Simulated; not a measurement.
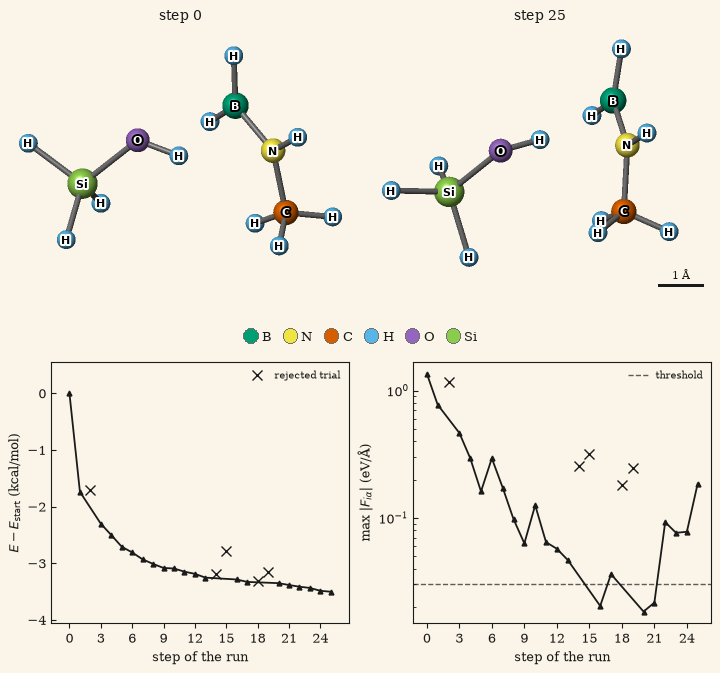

First and last geometry of a relaxation of CH₁₀BNOSi, with the history of the run. The picture is a ball-and-stick view, seen face on.

The run was meant to prepare an end point of a later path (reaction) calculation, from a guessed geometry; whether the relaxed structure still is that end point isn't judged here.

These are results of an electronic-structure code, RKS BLYP-D4/6-31G, not measurements. Set-up: no spin polarisation; force threshold 0.03 eV/Å; at most 50 steps.

### Read the history and describe the run.

The run was cut off at its time limit before the relaxation converged, so the last structure is only a point on the way. The largest moves after the best rigid fit, 1.40 Å, are those of H atoms. By element the largest moves are H 1.40 Å, B 0.53 Å, C 0.52 Å, O 0.32 Å, Si 0.26 Å, N 0.17 Å. Some distances before and after: B–N 1.482 → 1.412 Å, H–Si 1.520 → 1.534 Å, H–O 0.981 → 0.995 Å, O–Si 1.759 → 1.748 Å. The energy falls by 3.50 kcal/mol in 20 accepted moves (25 points after the start). The largest force component goes from 1.4 to 0.19 eV/Å. The line search rejected the trial steps at points 2, 14, 15, 18, 19 of the run, counted from 0. The forces were under the threshold at step 16 (counted from 0), but the run went on from there.

| step | E − E(0), kcal/mol | largest force component, eV/Å | note |
| --- | --- | --- | --- |
| 0 | 0.00 | 1.3571 |  |
| 1 | -1.74 | 0.7736 |  |
| 2 | -1.71 | 1.1713 | rejected |
| 3 | -2.30 | 0.4645 |  |
| 4 | -2.50 | 0.2947 |  |
| 5 | -2.70 | 0.1614 |  |
| 6 | -2.81 | 0.2934 |  |
| 7 | -2.93 | 0.1728 |  |
| 8 | -3.01 | 0.0977 |  |
| 9 | -3.08 | 0.0631 |  |
| 10 | -3.09 | 0.1257 |  |
| 11 | -3.15 | 0.0644 |  |
| 12 | -3.18 | 0.0572 |  |
| 13 | -3.25 | 0.0467 |  |
| 14 | -3.18 | 0.2576 | rejected |
| 15 | -2.78 | 0.3147 | rejected |
| 16 | -3.28 | 0.0203 |  |
| 17 | -3.33 | 0.0361 |  |
| 18 | -3.31 | 0.1806 | rejected |
| 19 | -3.14 | 0.2447 | rejected |
| 20 | -3.35 | 0.0184 |  |
| 21 | -3.38 | 0.0216 |  |
| 22 | -3.41 | 0.0925 |  |
| 23 | -3.43 | 0.0763 |  |
| 24 | -3.48 | 0.0778 |  |
| 25 | -3.50 | 0.1862 |  |

Limits of the set-up: the start holds two separate molecules, 2.3 Å apart at their closest, whose relative position is a soft coordinate; the basis has no polarisation functions, which atoms past neon need.

Time and hardware: the BLYP-D4/6-31G relaxation behind this (15 atoms in its input) was stopped at its time limit after 12 min of wall time on one thread of Intel Xeon at 2.5 GHz (Skylake/Cascade Lake), with a peak memory of 0.21 GiB. The command was `dft run input.yaml --threads 1 --pin off --max-ram 2048MiB --backend cpu --events-out ev --progress --plain --runs-dir out`. The host was shared, and the program was a development build.
